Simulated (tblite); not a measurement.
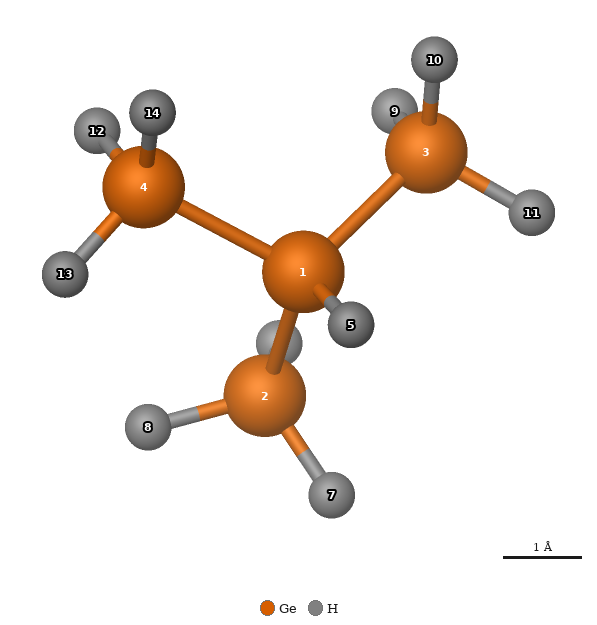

Fig. 1: The structure as given in the input (ball-and-stick view, seen at a tilt; atoms are numbered from 1 in the order of the input). Sticks mark near contacts. Bond lengths as drawn: Ge–Ge 2.39 to 2.42 Å and Ge–H 1.52 to 1.57 Å.

**Geometry relaxation of Ge4H10 (part 1 of 2)**

System: Ge4H10, SMILES [GeH3][GeH]([GeH3])[GeH3].
Method: GFN2-xTB geometry optimisation, gas phase (tblite 0.8.0).

## The program's output
```
step      E/eV     max force
  0    -348.10368    0.856
  1    -348.17247    0.733
  2    -348.34112    0.740
  3    -348.36815    0.424
  4    -348.40526    0.205
  5    -348.41047    0.201
  6    -348.42433    0.215
  7    -348.43104    0.275
  8    -348.44450    0.298
  9    -348.45452    0.280
 10    -348.46086    0.164
 11    -348.46301    0.090
 12    -348.46395    0.070
 13    -348.46502    0.085
 14    -348.46627    0.098
 15    -348.46733    0.076
 16    -348.46806    0.084
 17    -348.46865    0.079
 18    -348.46920    0.053
 19    -348.46964    0.052
 20    -348.46999    0.053
 21    -348.47041    0.065
 22    -348.47114    0.080
 23    -348.47262    0.134
 24    -348.47533    0.189
 25    -348.47877    0.197
 26    -348.48115    0.139
 27    -348.48228    0.062
 28    -348.48263    0.054
 29    -348.48297    0.073
 30    -348.48364    0.087
 31    -348.48443    0.088
 32    -348.48509    0.070
 33    -348.48541    0.040
 34    -348.48560    0.036
 35    -348.48580    0.036
 36    -348.48602    0.048
 37    -348.48625    0.051
 38    -348.48646    0.049
 39    -348.48665    0.045
 40    -348.48681    0.038
 41    -348.48692    0.025
 42    -348.48698    0.015
 43    -348.48701    0.015
 44    -348.48705    0.020
 45    -348.48711    0.024
 46    -348.48719    0.024
 47    -348.48728    0.017
 48    -348.48732    0.009
 49    -348.48734    0.006
```

## Trajectory as extended XYZ (Å, eV, eV/Å), 26 frames, from step=0 to step=49
```
14
Properties=species:S:1:pos:R:3:forces:R:3 step=0 energy=-348.10368
Ge    0.1283   -0.2254   -0.6904    0.1690   0.3430   0.5090
Ge    0.1346    2.1699   -0.3672   -0.3440  -0.2620  -0.4290
Ge    1.8862   -1.0906    0.6936    0.0260  -0.1230  -0.6160
Ge   -2.0052   -0.9941    0.0545   -0.2780   0.0010  -0.4860
H     0.4018   -0.5909   -2.1452   -0.0640  -0.0080   0.0740
H     0.6737    2.4974    1.0461   -0.2010   0.1520  -0.5860
H     0.9351    2.8735   -1.4979   -0.3020   0.0090   0.6340
H    -1.3614    2.6311   -0.4820    0.7690   0.0870   0.1570
H     1.8554   -0.5473    2.1249    0.2040  -0.1980  -0.3730
H     1.7144   -2.6217    0.7497    0.3600   0.4250   0.1600
H     3.2182   -0.7243   -0.0478   -0.4240  -0.3270   0.6670
H    -2.2707   -0.6732    1.5241   -0.0020  -0.2040  -0.3280
H    -3.0633   -0.1833   -0.7480    0.2110  -0.4600   0.3880
H    -2.2303   -2.5014   -0.2234   -0.1240   0.5650   0.2290
14
Properties=species:S:1:pos:R:3:forces:R:3 step=2 energy=-348.34112
Ge    0.1398   -0.1972   -0.6485   -0.2690  -0.2670  -0.3010
Ge    0.1064    2.1466   -0.4027    0.3760  -0.0440   0.2870
Ge    1.8870   -1.1004    0.6438   -0.3270   0.0760   0.4700
Ge   -2.0241   -0.9917    0.0142    0.6210   0.1080   0.3880
H     0.3943   -0.5895   -2.1314   -0.0840   0.1150   0.3560
H     0.6516    2.5122    0.9823   -0.1650   0.0550  -0.4510
H     0.9053    2.8758   -1.4357    0.0010   0.1720   0.0700
H    -1.2884    2.6418   -0.4670   -0.2190   0.2710   0.0160
H     1.8765   -0.5692    2.0811    0.1160  -0.1580  -0.4360
H     1.7513   -2.5819    0.7651    0.1950  -0.1180   0.0470
H     3.1806   -0.7571    0.0173    0.4080  -0.0630   0.0520
H    -2.2710   -0.6950    1.4871   -0.0070  -0.1490  -0.3110
H    -3.0480   -0.2269   -0.7130   -0.4770   0.1120  -0.2080
H    -2.2443   -2.4478   -0.2015   -0.1680  -0.1110   0.0200
14
Properties=species:S:1:pos:R:3:forces:R:3 step=4 energy=-348.40526
Ge    0.1293   -0.2052   -0.6555    0.0030  -0.0590  -0.0740
Ge    0.1173    2.1394   -0.3971   -0.1180  -0.0270  -0.1300
Ge    1.8719   -1.0990    0.6543    0.0480  -0.0580  -0.1630
Ge   -1.9995   -0.9852    0.0223   -0.1060   0.0270  -0.1630
H     0.3882   -0.5834   -2.1104   -0.0520   0.0280   0.0870
H     0.6397    2.5192    0.9482    0.0410   0.1340   0.0490
H     0.9003    2.8865   -1.4202    0.0660   0.1630  -0.0150
H    -1.2846    2.6587   -0.4630   -0.0130   0.1440   0.0180
H     1.8871   -0.5808    2.0523    0.0660   0.0380   0.0900
H     1.7696   -2.5815    0.7711    0.1390  -0.1420   0.0520
H     3.1938   -0.7677    0.0343    0.1030  -0.0920   0.1320
H    -2.2715   -0.7070    1.4658   -0.0160  -0.0430   0.0720
H    -3.0685   -0.2315   -0.7155   -0.0810  -0.0890   0.0200
H    -2.2561   -2.4430   -0.1958   -0.0800  -0.0240   0.0230
14
Properties=species:S:1:pos:R:3:forces:R:3 step=6 energy=-348.42433
Ge    0.1256   -0.2107   -0.6596   -0.0030   0.0330   0.1090
Ge    0.1101    2.1325   -0.4093   -0.0100   0.1370  -0.0350
Ge    1.8696   -1.1055    0.6416    0.1260  -0.1140   0.0470
Ge   -2.0001   -0.9806    0.0093   -0.1990  -0.0790   0.0120
H     0.3802   -0.5785   -2.0940   -0.0020  -0.0460  -0.2040
H     0.6357    2.5359    0.9306    0.0360   0.0660   0.0550
H     0.9011    2.9065   -1.4086    0.0500   0.1010  -0.0560
H    -1.2780    2.6810   -0.4583   -0.0820   0.1070  -0.0160
H     1.8998   -0.5849    2.0425    0.0100   0.0330   0.0510
H     1.7943   -2.5903    0.7800    0.0820  -0.1080   0.0210
H     3.2067   -0.7840    0.0599    0.1280  -0.0480   0.0270
H    -2.2730   -0.7185    1.4583    0.0090  -0.0100   0.0390
H    -3.0849   -0.2453   -0.7122   -0.1030  -0.0180  -0.0350
H    -2.2702   -2.4379   -0.1892   -0.0430  -0.0530  -0.0150
14
Properties=species:S:1:pos:R:3:forces:R:3 step=8 energy=-348.44450
Ge    0.1206   -0.2173   -0.6601   -0.0070   0.0990   0.1800
Ge    0.1021    2.1403   -0.4236    0.0950   0.2660   0.0960
Ge    1.8801   -1.1223    0.6344    0.1550  -0.0950   0.2210
Ge   -2.0184   -0.9825   -0.0024   -0.1210  -0.1120   0.1630
H     0.3714   -0.5771   -2.0943    0.0150  -0.0640  -0.2740
H     0.6375    2.5599    0.9238   -0.0320  -0.0190  -0.0860
H     0.9099    2.9385   -1.4074   -0.0440  -0.0120  -0.0020
H    -1.2846    2.7147   -0.4561   -0.0010   0.0360  -0.0410
H     1.9129   -0.5837    2.0424   -0.0260  -0.0430  -0.0920
H     1.8262   -2.6151    0.7906    0.0410   0.0110   0.0020
H     3.2361   -0.8040    0.0850    0.0600  -0.0350  -0.0220
H    -2.2742   -0.7300    1.4589    0.0060  -0.0010  -0.0610
H    -3.1138   -0.2589   -0.7147   -0.1120   0.0180  -0.0480
H    -2.2887   -2.4431   -0.1855   -0.0280  -0.0500  -0.0370
14
Properties=species:S:1:pos:R:3:forces:R:3 step=10 energy=-348.46086
Ge    0.1162   -0.2181   -0.6521    0.0370   0.0810   0.0270
Ge    0.0994    2.1639   -0.4312    0.0520   0.1330   0.0810
Ge    1.9000   -1.1432    0.6400    0.0710  -0.0030   0.0890
Ge   -2.0435   -0.9905   -0.0047    0.0150  -0.0300   0.0580
H     0.3638   -0.5793   -2.1100   -0.0180  -0.0030  -0.0290
H     0.6385    2.5814    0.9157   -0.0330  -0.0120  -0.0650
H     0.9165    2.9678   -1.4088   -0.0800  -0.0470   0.0090
H    -1.2920    2.7479   -0.4572    0.0920  -0.0100  -0.0480
H     1.9229   -0.5842    2.0400   -0.0240  -0.0700  -0.0550
H     1.8575   -2.6391    0.8003    0.0160   0.0560   0.0100
H     3.2676   -0.8242    0.1056   -0.0120  -0.0350  -0.0280
H    -2.2756   -0.7398    1.4584   -0.0450   0.0090  -0.0240
H    -3.1469   -0.2702   -0.7200   -0.0430  -0.0160   0.0110
H    -2.3075   -2.4529   -0.1851   -0.0300  -0.0530  -0.0370
14
Properties=species:S:1:pos:R:3:forces:R:3 step=12 energy=-348.46395
Ge    0.1178   -0.2134   -0.6485    0.0400   0.0420  -0.0230
Ge    0.1014    2.1732   -0.4288    0.0050  -0.0080   0.0090
Ge    1.9062   -1.1463    0.6444   -0.0020   0.0240  -0.0380
Ge   -2.0467   -0.9935   -0.0026    0.0390  -0.0030  -0.0290
H     0.3619   -0.5799   -2.1142   -0.0270   0.0240   0.0600
H     0.6370    2.5840    0.9116    0.0100   0.0310   0.0380
H     0.9132    2.9694   -1.4083   -0.0340  -0.0060  -0.0310
H    -1.2880    2.7520   -0.4598    0.0510   0.0090  -0.0420
H     1.9231   -0.5878    2.0371   -0.0100  -0.0370   0.0380
H     1.8627   -2.6391    0.8022    0.0120   0.0150   0.0170
H     3.2710   -0.8289    0.1073    0.0090  -0.0260  -0.0270
H    -2.2781   -0.7407    1.4571   -0.0590   0.0080   0.0250
H    -3.1532   -0.2730   -0.7197   -0.0100  -0.0340   0.0320
H    -2.3115   -2.4563   -0.1868   -0.0230  -0.0380  -0.0280
14
Properties=species:S:1:pos:R:3:forces:R:3 step=14 energy=-348.46627
Ge    0.1226   -0.2058   -0.6476   -0.0050  -0.0070   0.0140
Ge    0.1038    2.1788   -0.4258    0.0130  -0.0650  -0.0200
Ge    1.9099   -1.1460    0.6443   -0.0350   0.0190  -0.0540
Ge   -2.0445   -0.9960   -0.0032    0.0160  -0.0180  -0.0130
H     0.3580   -0.5779   -2.1114   -0.0140   0.0280   0.0370
H     0.6366    2.5884    0.9114    0.0310   0.0500   0.0790
H     0.9070    2.9693   -1.4105    0.0150   0.0220  -0.0580
H    -1.2797    2.7554   -0.4656   -0.0280   0.0300  -0.0300
H     1.9223   -0.5944    2.0378    0.0020  -0.0120   0.0570
H     1.8673   -2.6368    0.8051    0.0000  -0.0110   0.0060
H     3.2737   -0.8347    0.1058    0.0320  -0.0090  -0.0260
H    -2.2856   -0.7408    1.4575   -0.0420  -0.0090  -0.0050
H    -3.1582   -0.2783   -0.7162    0.0130  -0.0350   0.0280
H    -2.3163   -2.4617   -0.1906    0.0020   0.0180  -0.0140
14
Properties=species:S:1:pos:R:3:forces:R:3 step=16 energy=-348.46806
Ge    0.1257   -0.2006   -0.6462   -0.0490  -0.0360   0.0570
Ge    0.1066    2.1824   -0.4245    0.0230  -0.0050   0.0020
Ge    1.9131   -1.1461    0.6418   -0.0050   0.0000   0.0070
Ge   -2.0435   -0.9997   -0.0046   -0.0150  -0.0200   0.0290
H     0.3530   -0.5743   -2.1073    0.0010   0.0220  -0.0080
H     0.6384    2.5973    0.9159    0.0140   0.0350   0.0200
H     0.9036    2.9732   -1.4168    0.0240   0.0030  -0.0350
H    -1.2755    2.7630   -0.4729   -0.0320   0.0160  -0.0150
H     1.9224   -0.6009    2.0421    0.0110  -0.0150   0.0010
H     1.8737   -2.6381    0.8087   -0.0130   0.0040  -0.0110
H     3.2810   -0.8419    0.1042    0.0060   0.0000  -0.0120
H    -2.2951   -0.7422    1.4579   -0.0200  -0.0280  -0.0460
H    -3.1646   -0.2859   -0.7122    0.0310  -0.0280   0.0150
H    -2.3219   -2.4667   -0.1950    0.0250   0.0510  -0.0030
14
Properties=species:S:1:pos:R:3:forces:R:3 step=18 energy=-348.46920
Ge    0.1239   -0.2004   -0.6417   -0.0370  -0.0230   0.0310
Ge    0.1097    2.1844   -0.4237    0.0010   0.0490   0.0150
Ge    1.9148   -1.1462    0.6408    0.0240  -0.0100   0.0330
Ge   -2.0442   -1.0030   -0.0035   -0.0150   0.0050   0.0220
H     0.3502   -0.5704   -2.1053    0.0000   0.0210   0.0050
H     0.6407    2.6051    0.9203   -0.0050   0.0220  -0.0390
H     0.9035    2.9756   -1.4234    0.0120  -0.0240   0.0030
H    -1.2754    2.7684   -0.4783    0.0150  -0.0080  -0.0040
H     1.9233   -0.6056    2.0451    0.0170  -0.0150  -0.0270
H     1.8762   -2.6389    0.8098   -0.0180   0.0090  -0.0180
H     3.2857   -0.8459    0.1021   -0.0250   0.0030   0.0020
H    -2.3022   -0.7450    1.4555   -0.0150  -0.0300  -0.0130
H    -3.1660   -0.2923   -0.7089    0.0190  -0.0100  -0.0060
H    -2.3232   -2.4664   -0.1980    0.0270   0.0100  -0.0030
14
Properties=species:S:1:pos:R:3:forces:R:3 step=20 energy=-348.46999
Ge    0.1207   -0.2010   -0.6359    0.0070   0.0140  -0.0010
Ge    0.1121    2.1873   -0.4220   -0.0170   0.0180  -0.0030
Ge    1.9162   -1.1460    0.6417    0.0050  -0.0100   0.0040
Ge   -2.0445   -1.0050   -0.0011   -0.0060   0.0130  -0.0050
H     0.3485   -0.5662   -2.1029   -0.0080   0.0200   0.0330
H     0.6418    2.6113    0.9209   -0.0030   0.0290  -0.0380
H     0.9038    2.9741   -1.4275    0.0140  -0.0280   0.0130
H    -1.2737    2.7703   -0.4823    0.0200  -0.0060   0.0030
H     1.9248   -0.6100    2.0455    0.0230   0.0000  -0.0010
H     1.8754   -2.6373    0.8090   -0.0160  -0.0140  -0.0170
H     3.2856   -0.8476    0.0999   -0.0210   0.0070   0.0030
H    -2.3083   -0.7487    1.4527   -0.0170  -0.0230   0.0440
H    -3.1641   -0.2970   -0.7067   -0.0060   0.0130  -0.0300
H    -2.3213   -2.4648   -0.2002    0.0240  -0.0350  -0.0060
14
Properties=species:S:1:pos:R:3:forces:R:3 step=22 energy=-348.47114
Ge    0.1172   -0.2000   -0.6278    0.0510   0.0620   0.0010
Ge    0.1140    2.1929   -0.4201   -0.0070  -0.0630  -0.0330
Ge    1.9184   -1.1468    0.6433   -0.0460  -0.0060  -0.0360
Ge   -2.0455   -1.0065    0.0017   -0.0050  -0.0100  -0.0090
H     0.3452   -0.5582   -2.0963   -0.0110   0.0120   0.0330
H     0.6430    2.6231    0.9175    0.0100   0.0430  -0.0020
H     0.9055    2.9693   -1.4315    0.0240  -0.0160   0.0040
H    -1.2693    2.7726   -0.4876   -0.0200   0.0180   0.0060
H     1.9293   -0.6162    2.0456    0.0270   0.0180   0.0400
H     1.8729   -2.6365    0.8061   -0.0120  -0.0400  -0.0140
H     3.2836   -0.8494    0.0975    0.0080   0.0130  -0.0060
H    -2.3186   -0.7563    1.4532   -0.0150  -0.0180   0.0660
H    -3.1624   -0.3023   -0.7068   -0.0290   0.0300  -0.0470
H    -2.3162   -2.4659   -0.2039    0.0240  -0.0430  -0.0050
14
Properties=species:S:1:pos:R:3:forces:R:3 step=24 energy=-348.47533
Ge    0.1079   -0.1904   -0.5958    0.1010   0.1430   0.0450
Ge    0.1201    2.2110   -0.4168    0.0340  -0.1760  -0.0580
Ge    1.9243   -1.1531    0.6469   -0.1290   0.0050  -0.0670
Ge   -2.0528   -1.0142    0.0124   -0.0100  -0.0630   0.0220
H     0.3301   -0.5252   -2.0671   -0.0090  -0.0250  -0.0060
H     0.6496    2.6774    0.9041    0.0200   0.0500   0.0430
H     0.9169    2.9517   -1.4487    0.0300  -0.0070  -0.0060
H    -1.2564    2.7876   -0.5079   -0.0950   0.0650   0.0070
H     1.9517   -0.6383    2.0516    0.0310   0.0320   0.0800
H     1.8642   -2.6422    0.7935   -0.0010  -0.0620  -0.0120
H     3.2805   -0.8568    0.0887    0.0530   0.0170  -0.0240
H    -2.3615   -0.7899    1.4632    0.0010  -0.0150   0.0290
H    -3.1626   -0.3207   -0.7137   -0.0530   0.0450  -0.0540
H    -2.2950   -2.4774   -0.2193    0.0260  -0.0080   0.0030
```
